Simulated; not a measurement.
## Molecular dynamics of Si2H8O (part 1 of 3)

Si2H8O, computed with RKS B3LYP/6-31G*.

It belongs to a series of runs on one base structure; here: dynamics from the highest image of the converged band. Figures and captions count atoms from 1; the log counts them from 0 in places.

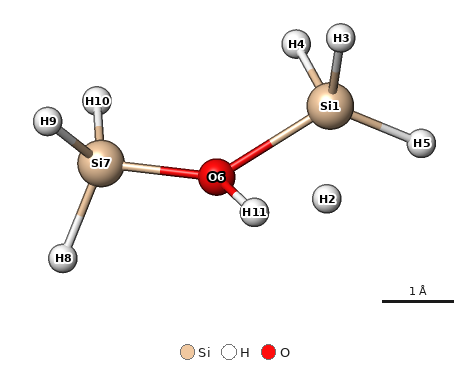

Fig. 1: The structure as given in the input (ball-and-stick view, seen at a tilt; atoms are numbered from 1 in the order of the input). Bond lengths as drawn: H–O 1.13 Å, H–Si 1.48 to 1.50 Å and O–Si 1.70 to 1.90 Å.

The input:
```yaml
crystal:
  periodic: [false, false, false]
  atoms:
    - { symbol: Si, position_ang: [-0.02717, 0.042428, -0.126617] }
    - { symbol: H, position_ang: [0.160195, -0.812961, 1.388162] }
    - { symbol: H, position_ang: [0.333499, 1.309364, 0.564576] }
    - { symbol: H, position_ang: [-0.728045, 0.529346, -1.365307] }
    - { symbol: H, position_ang: [1.133666, -0.706321, -0.677151] }
    - { symbol: O, position_ang: [-1.63238, -0.867437, 0.342285] }
    - { symbol: Si, position_ang: [-3.323905, -0.732379, 0.178759] }
    - { symbol: H, position_ang: [-3.908995, -2.069233, 0.435788] }
    - { symbol: H, position_ang: [-3.843805, 0.244255, 1.167559] }
    - { symbol: H, position_ang: [-3.621394, -0.282537, -1.198975] }
    - { symbol: H, position_ang: [-0.934565, -1.087325, 1.20812] }
basis:
  gaussian: { orbitals: "6-31G*" }
hamiltonian:
  xc: b3lyp
md:
  timestep: 0.5
  n_steps: 200
  ensemble: nve
  temperature: 100.0
  initial_velocities: maxwell_boltzmann
  seed: 4441
```

Launched with:
```bash
dft run input.yaml --threads 1 --pin off --max-ram 2048MiB --backend cpu --events-out ev --progress --plain --runs-dir out
```

What the program printed:
```
Engine: dft, aarch64-unknown-linux-gnu
Functional definition: B3LYP
  parameter a0 = 0.2
  parameter ax = 0.72
  parameter ac = 0.81
  exchange = (1 - a0 - ax)*slater_x + ax*b88_x + a0*exact_x
  correlation = (1 - ac)*vwn_rpa_c + ac*lyp_c
760 factors; integrals over basis functions are off by at most 6.6e-4 eV
mean field evaluation 1: about -17928.0156 eV, gradient 4.4e1 eV
mean field evaluation 2: about -17919.3911 eV, gradient 8.1e1 eV
mean field evaluation 4: about -17931.3067 eV, gradient 1.3e0 eV
mean field evaluation 8: about -17931.3290 eV, gradient 9.5e-3 eV
mean field -17931.32896022 eV, -658.9641849966 hartree, gradient 9.1e-6 eV, S^2 0.000000; 0 other end points of the search recorded, 0 dependent functions left out
the calculation of the forces begins
reference -17931.32922333 eV, -658.9641946659 hartree; 22, 22 occupied and 47, 47 virtual orbitals, 760 factors
md step     0: t =     0.00 fs  T =   100.0 K  F+E_penalty+E_count = -17931.32896022 eV  E_kin = 0.116334 eV  conserved = -17931.21262622 eV  (23 SCF iters)
these checks for a lower state are left out or cut short: starts, cluster_reference, orbital_swaps, neighbouring_geometries, increment
760 factors; integrals over basis functions are off by at most 6.5e-4 eV
mean field evaluation 16: about -17931.3272 eV, gradient 4.4e-1 eV
mean field -17931.32797757 eV, -658.9641488851 hartree, gradient 5.1e-6 eV, S^2 0.000000; 0 other end points of the search recorded, 0 dependent functions left out
the calculation of the forces begins
reference -17931.32824060 eV, -658.9641585513 hartree; 22, 22 occupied and 47, 47 virtual orbitals, 760 factors
md step     1: t =     0.50 fs  T =    99.2 K  F+E_penalty+E_count = -17931.32797757 eV  E_kin = 0.115358 eV  conserved = -17931.21261997 eV  (21 SCF iters)
[... from here on the SCF iterations and repeated set-up lines of each step are left out, up to the last step ...]
md step     2: t =     1.00 fs  T =    96.3 K  F+E_penalty+E_count = -17931.32460603 eV  E_kin = 0.112012 eV  conserved = -17931.21259415 eV  (21 SCF iters)
md step     3: t =     1.50 fs  T =    91.7 K  F+E_penalty+E_count = -17931.31926954 eV  E_kin = 0.106717 eV  conserved = -17931.21255209 eV  (21 SCF iters)
md step     4: t =     2.00 fs  T =    86.1 K  F+E_penalty+E_count = -17931.31264542 eV  E_kin = 0.100145 eV  conserved = -17931.21250037 eV  (21 SCF iters)
md step     5: t =     2.50 fs  T =    80.0 K  F+E_penalty+E_count = -17931.30556038 eV  E_kin = 0.093113 eV  conserved = -17931.21244744 eV  (20 SCF iters)
md step     6: t =     3.00 fs  T =    74.3 K  F+E_penalty+E_count = -17931.29885759 eV  E_kin = 0.086455 eV  conserved = -17931.21240230 eV  (21 SCF iters)
md step     7: t =     3.50 fs  T =    69.5 K  F+E_penalty+E_count = -17931.29325922 eV  E_kin = 0.080888 eV  conserved = -17931.21237151 eV  (21 SCF iters)
md step     8: t =     4.00 fs  T =    66.1 K  F+E_penalty+E_count = -17931.28925772 eV  E_kin = 0.076899 eV  conserved = -17931.21235918 eV  (21 SCF iters)
md step     9: t =     4.50 fs  T =    64.2 K  F+E_penalty+E_count = -17931.28705403 eV  E_kin = 0.074689 eV  conserved = -17931.21236513 eV  (22 SCF iters)
md step    10: t =     5.00 fs  T =    63.8 K  F+E_penalty+E_count = -17931.28655815 eV  E_kin = 0.074172 eV  conserved = -17931.21238642 eV  (22 SCF iters)
md step    11: t =     5.50 fs  T =    64.5 K  F+E_penalty+E_count = -17931.28744169 eV  E_kin = 0.075024 eV  conserved = -17931.21241723 eV  (22 SCF iters)
md step    12: t =     6.00 fs  T =    66.0 K  F+E_penalty+E_count = -17931.28922853 eV  E_kin = 0.076777 eV  conserved = -17931.21245141 eV  (22 SCF iters)
md step    13: t =     6.50 fs  T =    67.8 K  F+E_penalty+E_count = -17931.29139548 eV  E_kin = 0.078912 eV  conserved = -17931.21248354 eV  (22 SCF iters)
md step    14: t =     7.00 fs  T =    69.6 K  F+E_penalty+E_count = -17931.29346335 eV  E_kin = 0.080954 eV  conserved = -17931.21250978 eV  (24 SCF iters)
md step    15: t =     7.50 fs  T =    71.0 K  F+E_penalty+E_count = -17931.29506686 eV  E_kin = 0.082540 eV  conserved = -17931.21252733 eV  (24 SCF iters)
md step    16: t =     8.00 fs  T =    71.8 K  F+E_penalty+E_count = -17931.29600717 eV  E_kin = 0.083474 eV  conserved = -17931.21253351 eV  (24 SCF iters)
md step    17: t =     8.50 fs  T =    72.0 K  F+E_penalty+E_count = -17931.29630018 eV  E_kin = 0.083776 eV  conserved = -17931.21252462 eV  (24 SCF iters)
md step    18: t =     9.00 fs  T =    72.0 K  F+E_penalty+E_count = -17931.29623656 eV  E_kin = 0.083741 eV  conserved = -17931.21249528 eV  (24 SCF iters)
md step    19: t =     9.50 fs  T =    72.2 K  F+E_penalty+E_count = -17931.29645504 eV  E_kin = 0.084014 eV  conserved = -17931.21244074 eV  (24 SCF iters)
md step    20: t =    10.00 fs  T =    73.6 K  F+E_penalty+E_count = -17931.29799596 eV  E_kin = 0.085634 eV  conserved = -17931.21236168 eV  (24 SCF iters)
md step    21: t =    10.50 fs  T =    77.4 K  F+E_penalty+E_count = -17931.30226164 eV  E_kin = 0.089991 eV  conserved = -17931.21227036 eV  (24 SCF iters)
md step    22: t =    11.00 fs  T =    84.8 K  F+E_penalty+E_count = -17931.31079702 eV  E_kin = 0.098603 eV  conserved = -17931.21219372 eV  (24 SCF iters)
md step    23: t =    11.50 fs  T =    96.9 K  F+E_penalty+E_count = -17931.32486084 eV  E_kin = 0.112695 eV  conserved = -17931.21216632 eV  (23 SCF iters)
md step    24: t =    12.00 fs  T =   114.1 K  F+E_penalty+E_count = -17931.34490043 eV  E_kin = 0.132687 eV  conserved = -17931.21221392 eV  (22 SCF iters)
md step    25: t =    12.50 fs  T =   135.7 K  F+E_penalty+E_count = -17931.37018139 eV  E_kin = 0.157846 eV  conserved = -17931.21233540 eV  (22 SCF iters)
md step    26: t =    13.00 fs  T =   160.2 K  F+E_penalty+E_count = -17931.39882903 eV  E_kin = 0.186331 eV  conserved = -17931.21249797 eV  (24 SCF iters)
md step    27: t =    13.50 fs  T =   185.4 K  F+E_penalty+E_count = -17931.42834345 eV  E_kin = 0.215692 eV  conserved = -17931.21265151 eV  (24 SCF iters)
md step    28: t =    14.00 fs  T =   209.4 K  F+E_penalty+E_count = -17931.45637619 eV  E_kin = 0.243625 eV  conserved = -17931.21275155 eV  (24 SCF iters)
md step    29: t =    14.50 fs  T =   230.9 K  F+E_penalty+E_count = -17931.48142007 eV  E_kin = 0.268642 eV  conserved = -17931.21277759 eV  (24 SCF iters)
md step    30: t =    15.00 fs  T =   249.6 K  F+E_penalty+E_count = -17931.50313965 eV  E_kin = 0.290403 eV  conserved = -17931.21273637 eV  (24 SCF iters)
md step    31: t =    15.50 fs  T =   266.1 K  F+E_penalty+E_count = -17931.52227649 eV  E_kin = 0.309622 eV  conserved = -17931.21265490 eV  (24 SCF iters)
md step    32: t =    16.00 fs  T =   281.7 K  F+E_penalty+E_count = -17931.54022902 eV  E_kin = 0.327659 eV  conserved = -17931.21256994 eV  (24 SCF iters)
md step    33: t =    16.50 fs  T =   297.4 K  F+E_penalty+E_count = -17931.55847341 eV  E_kin = 0.345956 eV  conserved = -17931.21251715 eV  (24 SCF iters)
md step    34: t =    17.00 fs  T =   314.2 K  F+E_penalty+E_count = -17931.57799464 eV  E_kin = 0.365472 eV  conserved = -17931.21252219 eV  (24 SCF iters)
md step    35: t =    17.50 fs  T =   332.0 K  F+E_penalty+E_count = -17931.59887795 eV  E_kin = 0.386285 eV  conserved = -17931.21259255 eV  (23 SCF iters)
md step    36: t =    18.00 fs  T =   350.3 K  F+E_penalty+E_count = -17931.62019167 eV  E_kin = 0.407481 eV  conserved = -17931.21271051 eV  (24 SCF iters)
md step    37: t =    18.50 fs  T =   367.4 K  F+E_penalty+E_count = -17931.64026196 eV  E_kin = 0.427428 eV  conserved = -17931.21283395 eV  (24 SCF iters)
md step    38: t =    19.00 fs  T =   382.0 K  F+E_penalty+E_count = -17931.65733917 eV  E_kin = 0.444436 eV  conserved = -17931.21290272 eV  (24 SCF iters)
md step    39: t =    19.50 fs  T =   393.4 K  F+E_penalty+E_count = -17931.67049733 eV  E_kin = 0.457629 eV  conserved = -17931.21286875 eV  (23 SCF iters)
md step    40: t =    20.00 fs  T =   402.0 K  F+E_penalty+E_count = -17931.68034295 eV  E_kin = 0.467612 eV  conserved = -17931.21273072 eV  (23 SCF iters)
md step    41: t =    20.50 fs  T =   409.6 K  F+E_penalty+E_count = -17931.68900695 eV  E_kin = 0.476453 eV  conserved = -17931.21255360 eV  (24 SCF iters)
md step    42: t =    21.00 fs  T =   418.4 K  F+E_penalty+E_count = -17931.69915380 eV  E_kin = 0.486712 eV  conserved = -17931.21244221 eV  (24 SCF iters)
md step    43: t =    21.50 fs  T =   429.8 K  F+E_penalty+E_count = -17931.71243113 eV  E_kin = 0.499960 eV  conserved = -17931.21247088 eV  (24 SCF iters)
md step    44: t =    22.00 fs  T =   443.3 K  F+E_penalty+E_count = -17931.72838570 eV  E_kin = 0.515760 eV  conserved = -17931.21262561 eV  (23 SCF iters)
md step    45: t =    22.50 fs  T =   457.2 K  F+E_penalty+E_count = -17931.74466998 eV  E_kin = 0.531855 eV  conserved = -17931.21281533 eV  (23 SCF iters)
md step    46: t =    23.00 fs  T =   468.9 K  F+E_penalty+E_count = -17931.75838646 eV  E_kin = 0.545447 eV  conserved = -17931.21293938 eV  (24 SCF iters)
md step    47: t =    23.50 fs  T =   476.8 K  F+E_penalty+E_count = -17931.76760394 eV  E_kin = 0.554657 eV  conserved = -17931.21294720 eV  (24 SCF iters)
md step    48: t =    24.00 fs  T =   480.8 K  F+E_penalty+E_count = -17931.77215271 eV  E_kin = 0.559302 eV  conserved = -17931.21285111 eV  (24 SCF iters)
md step    49: t =    24.50 fs  T =   482.0 K  F+E_penalty+E_count = -17931.77347551 eV  E_kin = 0.560774 eV  conserved = -17931.21270133 eV  (24 SCF iters)
md step    50: t =    25.00 fs  T =   482.5 K  F+E_penalty+E_count = -17931.77387230 eV  E_kin = 0.561317 eV  conserved = -17931.21255513 eV  (24 SCF iters)
md step    51: t =    25.50 fs  T =   484.1 K  F+E_penalty+E_count = -17931.77560458 eV  E_kin = 0.563147 eV  conserved = -17931.21245736 eV  (24 SCF iters)
md step    52: t =    26.00 fs  T =   488.0 K  F+E_penalty+E_count = -17931.78017729 eV  E_kin = 0.567744 eV  conserved = -17931.21243285 eV  (21 SCF iters)
md step    53: t =    26.50 fs  T =   494.7 K  F+E_penalty+E_count = -17931.78793935 eV  E_kin = 0.575455 eV  conserved = -17931.21248428 eV  (22 SCF iters)
md step    54: t =    27.00 fs  T =   503.3 K  F+E_penalty+E_count = -17931.79804811 eV  E_kin = 0.585457 eV  conserved = -17931.21259145 eV  (22 SCF iters)
md step    55: t =    27.50 fs  T =   512.4 K  F+E_penalty+E_count = -17931.80881169 eV  E_kin = 0.596100 eV  conserved = -17931.21271140 eV  (24 SCF iters)
md step    56: t =    28.00 fs  T =   520.6 K  F+E_penalty+E_count = -17931.81838825 eV  E_kin = 0.605602 eV  conserved = -17931.21278577 eV  (24 SCF iters)
md step    57: t =    28.50 fs  T =   526.9 K  F+E_penalty+E_count = -17931.82570349 eV  E_kin = 0.612942 eV  conserved = -17931.21276115 eV  (24 SCF iters)
md step    58: t =    29.00 fs  T =   531.8 K  F+E_penalty+E_count = -17931.83124560 eV  E_kin = 0.618621 eV  conserved = -17931.21262433 eV  (23 SCF iters)
md step    59: t =    29.50 fs  T =   537.1 K  F+E_penalty+E_count = -17931.83722009 eV  E_kin = 0.624792 eV  conserved = -17931.21242807 eV  (22 SCF iters)
md step    60: t =    30.00 fs  T =   545.3 K  F+E_penalty+E_count = -17931.84669596 eV  E_kin = 0.634418 eV  conserved = -17931.21227800 eV  (22 SCF iters)
md step    61: t =    30.50 fs  T =   558.5 K  F+E_penalty+E_count = -17931.86198382 eV  E_kin = 0.649714 eV  conserved = -17931.21226951 eV  (21 SCF iters)
md step    62: t =    31.00 fs  T =   576.6 K  F+E_penalty+E_count = -17931.88321451 eV  E_kin = 0.670800 eV  conserved = -17931.21241477 eV  (24 SCF iters)
md step    63: t =    31.50 fs  T =   597.9 K  F+E_penalty+E_count = -17931.90816147 eV  E_kin = 0.695529 eV  conserved = -17931.21263267 eV  (22 SCF iters)
md step    64: t =    32.00 fs  T =   619.5 K  F+E_penalty+E_count = -17931.93345690 eV  E_kin = 0.720647 eV  conserved = -17931.21280946 eV  (24 SCF iters)
md step    65: t =    32.50 fs  T =   639.1 K  F+E_penalty+E_count = -17931.95631890 eV  E_kin = 0.743447 eV  conserved = -17931.21287206 eV  (24 SCF iters)
md step    66: t =    33.00 fs  T =   655.8 K  F+E_penalty+E_count = -17931.97570473 eV  E_kin = 0.762889 eV  conserved = -17931.21281537 eV  (24 SCF iters)
md step    67: t =    33.50 fs  T =   670.3 K  F+E_penalty+E_count = -17931.99243946 eV  E_kin = 0.779756 eV  conserved = -17931.21268340 eV  (24 SCF iters)
md step    68: t =    34.00 fs  T =   684.3 K  F+E_penalty+E_count = -17932.00856487 eV  E_kin = 0.796029 eV  conserved = -17931.21253545 eV  (21 SCF iters)
md step    69: t =    34.50 fs  T =   699.7 K  F+E_penalty+E_count = -17932.02640638 eV  E_kin = 0.813983 eV  conserved = -17931.21242342 eV  (22 SCF iters)
md step    70: t =    35.00 fs  T =   718.1 K  F+E_penalty+E_count = -17932.04773285 eV  E_kin = 0.835350 eV  conserved = -17931.21238255 eV  (22 SCF iters)
md step    71: t =    35.50 fs  T =   739.9 K  F+E_penalty+E_count = -17932.07318556 eV  E_kin = 0.860759 eV  conserved = -17931.21242696 eV  (21 SCF iters)
md step    72: t =    36.00 fs  T =   764.6 K  F+E_penalty+E_count = -17932.10205530 eV  E_kin = 0.889508 eV  conserved = -17931.21254687 eV  (22 SCF iters)
md step    73: t =    36.50 fs  T =   790.6 K  F+E_penalty+E_count = -17932.13246974 eV  E_kin = 0.919767 eV  conserved = -17931.21270285 eV  (24 SCF iters)
md step    74: t =    37.00 fs  T =   815.9 K  F+E_penalty+E_count = -17932.16204723 eV  E_kin = 0.949218 eV  conserved = -17931.21282907 eV  (23 SCF iters)
md step    75: t =    37.50 fs  T =   839.0 K  F+E_penalty+E_count = -17932.18893141 eV  E_kin = 0.976074 eV  conserved = -17931.21285765 eV  (23 SCF iters)
md step    76: t =    38.00 fs  T =   859.6 K  F+E_penalty+E_count = -17932.21281981 eV  E_kin = 1.000060 eV  conserved = -17931.21275957 eV  (24 SCF iters)
md step    77: t =    38.50 fs  T =   879.1 K  F+E_penalty+E_count = -17932.23533292 eV  E_kin = 1.022747 eV  conserved = -17931.21258581 eV  (24 SCF iters)
md step    78: t =    39.00 fs  T =   899.8 K  F+E_penalty+E_count = -17932.25917853 eV  E_kin = 1.046724 eV  conserved = -17931.21245465 eV  (21 SCF iters)
md step    79: t =    39.50 fs  T =   923.1 K  F+E_penalty+E_count = -17932.28636058 eV  E_kin = 1.073891 eV  conserved = -17931.21246969 eV  (20 SCF iters)
md step    80: t =    40.00 fs  T =   949.0 K  F+E_penalty+E_count = -17932.31664321 eV  E_kin = 1.104010 eV  conserved = -17931.21263308 eV  (21 SCF iters)
md step    81: t =    40.50 fs  T =   975.4 K  F+E_penalty+E_count = -17932.34752507 eV  E_kin = 1.134684 eV  conserved = -17931.21284066 eV  (21 SCF iters)
md step    82: t =    41.00 fs  T =   999.6 K  F+E_penalty+E_count = -17932.37578904 eV  E_kin = 1.162823 eV  conserved = -17931.21296594 eV  (24 SCF iters)
md step    83: t =    41.50 fs  T =  1019.9 K  F+E_penalty+E_count = -17932.39942238 eV  E_kin = 1.186476 eV  conserved = -17931.21294591 eV  (24 SCF iters)
md step    84: t =    42.00 fs  T =  1036.5 K  F+E_penalty+E_count = -17932.41862532 eV  E_kin = 1.205823 eV  conserved = -17931.21280241 eV  (23 SCF iters)
md step    85: t =    42.50 fs  T =  1051.2 K  F+E_penalty+E_count = -17932.43553620 eV  E_kin = 1.222929 eV  conserved = -17931.21260759 eV  (20 SCF iters)
md step    86: t =    43.00 fs  T =  1066.5 K  F+E_penalty+E_count = -17932.45314143 eV  E_kin = 1.240702 eV  conserved = -17931.21243977 eV  (21 SCF iters)
md step    87: t =    43.50 fs  T =  1084.5 K  F+E_penalty+E_count = -17932.47404372 eV  E_kin = 1.261688 eV  conserved = -17931.21235570 eV  (21 SCF iters)
md step    88: t =    44.00 fs  T =  1106.4 K  F+E_penalty+E_count = -17932.49954420 eV  E_kin = 1.287164 eV  conserved = -17931.21238068 eV  (20 SCF iters)
md step    89: t =    44.50 fs  T =  1131.8 K  F+E_penalty+E_count = -17932.52922388 eV  E_kin = 1.316717 eV  conserved = -17931.21250694 eV  (21 SCF iters)
md step    90: t =    45.00 fs  T =  1159.1 K  F+E_penalty+E_count = -17932.56106750 eV  E_kin = 1.348373 eV  conserved = -17931.21269496 eV  (24 SCF iters)
md step    91: t =    45.50 fs  T =  1185.6 K  F+E_penalty+E_count = -17932.59211517 eV  E_kin = 1.379239 eV  conserved = -17931.21287655 eV  (24 SCF iters)
md step    92: t =    46.00 fs  T =  1209.1 K  F+E_penalty+E_count = -17932.61955439 eV  E_kin = 1.406582 eV  conserved = -17931.21297198 eV  (24 SCF iters)
md step    93: t =    46.50 fs  T =  1228.4 K  F+E_penalty+E_count = -17932.64195405 eV  E_kin = 1.429027 eV  conserved = -17931.21292730 eV  (24 SCF iters)
md step    94: t =    47.00 fs  T =  1244.1 K  F+E_penalty+E_count = -17932.66005368 eV  E_kin = 1.447294 eV  conserved = -17931.21275995 eV  (23 SCF iters)
md step    95: t =    47.50 fs  T =  1258.3 K  F+E_penalty+E_count = -17932.67643883 eV  E_kin = 1.463865 eV  conserved = -17931.21257364 eV  (24 SCF iters)
md step    96: t =    48.00 fs  T =  1273.4 K  F+E_penalty+E_count = -17932.69394735 eV  E_kin = 1.481446 eV  conserved = -17931.21250094 eV  (22 SCF iters)
md step    97: t =    48.50 fs  T =  1290.3 K  F+E_penalty+E_count = -17932.71369221 eV  E_kin = 1.501091 eV  conserved = -17931.21260086 eV  (23 SCF iters)
md step    98: t =    49.00 fs  T =  1307.8 K  F+E_penalty+E_count = -17932.73419305 eV  E_kin = 1.521387 eV  conserved = -17931.21280634 eV  (24 SCF iters)
md step    99: t =    49.50 fs  T =  1323.2 K  F+E_penalty+E_count = -17932.75236458 eV  E_kin = 1.539385 eV  conserved = -17931.21297956 eV  (24 SCF iters)
md step   100: t =    50.00 fs  T =  1334.6 K  F+E_penalty+E_count = -17932.76557103 eV  E_kin = 1.552554 eV  conserved = -17931.21301664 eV  (23 SCF iters)
md step   101: t =    50.50 fs  T =  1341.2 K  F+E_penalty+E_count = -17932.77321585 eV  E_kin = 1.560309 eV  conserved = -17931.21290725 eV  (24 SCF iters)
md step   102: t =    51.00 fs  T =  1344.6 K  F+E_penalty+E_count = -17932.77696290 eV  E_kin = 1.564247 eV  conserved = -17931.21271610 eV  (24 SCF iters)
md step   103: t =    51.50 fs  T =  1347.2 K  F+E_penalty+E_count = -17932.77978573 eV  E_kin = 1.567253 eV  conserved = -17931.21253284 eV  (24 SCF iters)
md step   104: t =    52.00 fs  T =  1351.4 K  F+E_penalty+E_count = -17932.78458697 eV  E_kin = 1.572158 eV  conserved = -17931.21242851 eV  (22 SCF iters)
md step   105: t =    52.50 fs  T =  1358.7 K  F+E_penalty+E_count = -17932.79305419 eV  E_kin = 1.580615 eV  conserved = -17931.21243890 eV  (24 SCF iters)
```

The B3LYP/6-31G* dynamics run behind this (11 atoms in its input) took 9.3 min (wall time) on one thread of Arm Neoverse V1, with a peak memory of 0.13 GiB. The host was shared, and the program was a development build.
